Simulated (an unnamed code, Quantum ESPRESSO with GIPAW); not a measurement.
# From a model of Li₁₀P₄S₁₅ glass to its ⁷Li spectrum

Thiophosphate glass of composition Li₁₀P₄S₁₅, as a cell of 29 atoms that classical molecular dynamics quenched from the melt and PBE-D3(BJ) relaxed. Before the relaxation O was replaced by S. GIPAW shieldings (PBE, Quantum ESPRESSO) of its 10 Li atoms became shifts by a line fitted to 7 measured values of crystals (zero: Li⁺ in water), with a scatter of 0.6 ppm, and field gradients by the unnamed code gave the quadrupolar shapes. The spectrum is drawn for fast spinning at 9.4 T, each atom's line broadened by 0.8 ppm. The legend counts the atoms of each kind, where the number in square brackets is that of bonded anions.

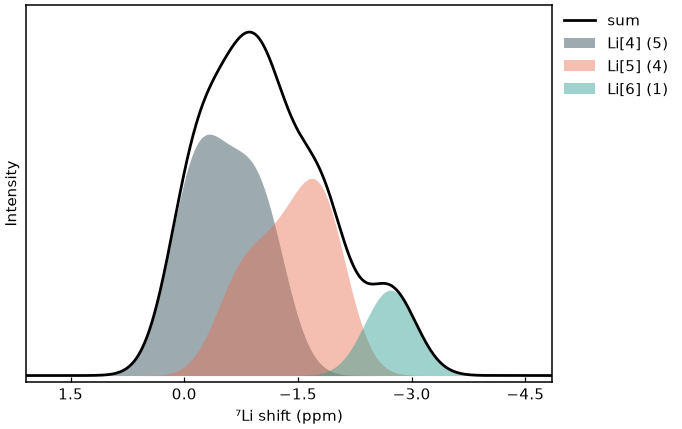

On average the isotropic shift is −0.5 ppm for Li[4], −1.4 ppm for Li[5] and −2.7 ppm for Li[6] (one atom). Each atom has its own shift. A real glass has so many that they merge into a smooth band; with 10 atoms single humps mean little. Real glasses cool far more slowly; the model shows how kinds of atom differ, and its counts of them shouldn't be taken over.

Values given without a source come from calculations.

Measured cost of this study's runs, whether or not they are used above (Li10P4S15, 29 atoms, k-mesh 2×2×2), on shared hosts:

| program | run | level | cutoff | hardware | wall time |
| --- | --- | --- | --- | --- | --- |
| unnamed code | cell relaxation | PBE-D3(BJ) | 420 eV | 8 threads of Arm Neoverse V2 | 2.2 min |
| unnamed code | SCF and fields at the nuclei | PBE | 420 eV | 8 threads of Arm Neoverse V2 | 7.2 s |

Each time is that of one step. Some steps read the files of earlier runs, which need not all be listed here.

[This study's Quantum ESPRESSO runs used a patched development version (8.0dev).]
